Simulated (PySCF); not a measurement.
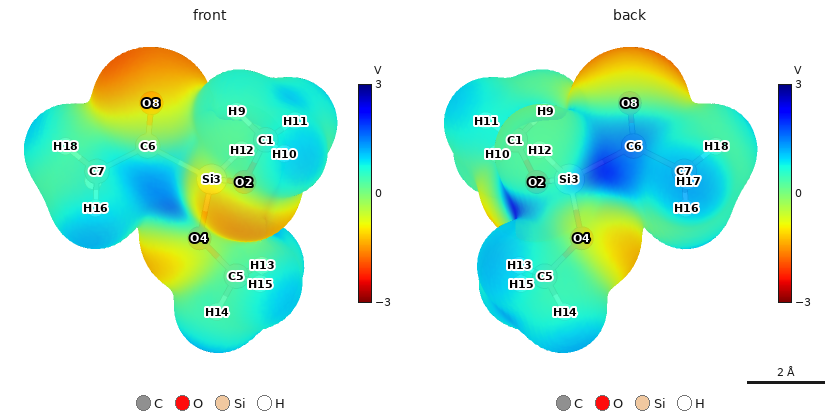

Figure 1: C$_{4}$H$_{10}$O$_{3}$Si (SMILES CO[SiH](OC)C(C)=O). The electrostatic potential painted on the density surface at 0.004 e/bohr³, seen from the front and from behind; the colour scale runs from red (negative) to blue (positive).

Geometry: PBE0-D3(BJ)/def2-SVP.

All numbers below come from PBE0/pcSseg-1, SCF density, gas phase, non-relativistic in PySCF.

Input

```
{"job": {"kind": "nmr", "xc": "PBE0", "basis": "pcSseg-1"}, "charge": 0, "multiplicity": 1}
C     -1.246152     2.382645     0.150830
O     -1.054780     1.142380    -0.479975
Si    -0.233141    -0.142322     0.162443
O     -0.402885    -1.428462    -0.857478
C     -1.623739    -1.994473    -1.258415
C      1.627742     0.302780     0.242489
C      2.683505    -0.492298    -0.466429
O      1.878796     1.302027     0.890131
H     -0.285856     2.863647     0.400848
H     -1.804174     3.041014    -0.531704
H     -1.830830     2.280144     1.083359
H     -0.752496    -0.432803     1.534709
H     -2.181004    -2.414365    -0.401425
H     -1.418362    -2.811971    -1.965128
H     -2.267903    -1.253129    -1.760800
H      2.433872    -0.567938    -1.537078
H      2.687315    -1.525800    -0.082573
H      3.670841    -0.029538    -0.328830
```

Launched as:

```sh
OMP_NUM_THREADS=1 python probes_run.py task.json out
```

Where is the surface potential most negative and most positive?

The most negative region (about −1.8 V, or −42 kcal/mol for a unit charge) lies over O8, the most positive (about +2.0 V, or +46 kcal/mol for a unit charge) over Si3. O8 is a likely acceptor of a hydrogen bond.

What dipole moment does the calculation give?

Its dipole moment is 2.06 D.

Cost: the PBE0/pcSseg-1 NMR shielding run behind this (18 atoms in its input) needed 35 s (wall time) on one thread of Arm Neoverse V1, with a peak memory of 0.95 GiB. The host was shared with other jobs.
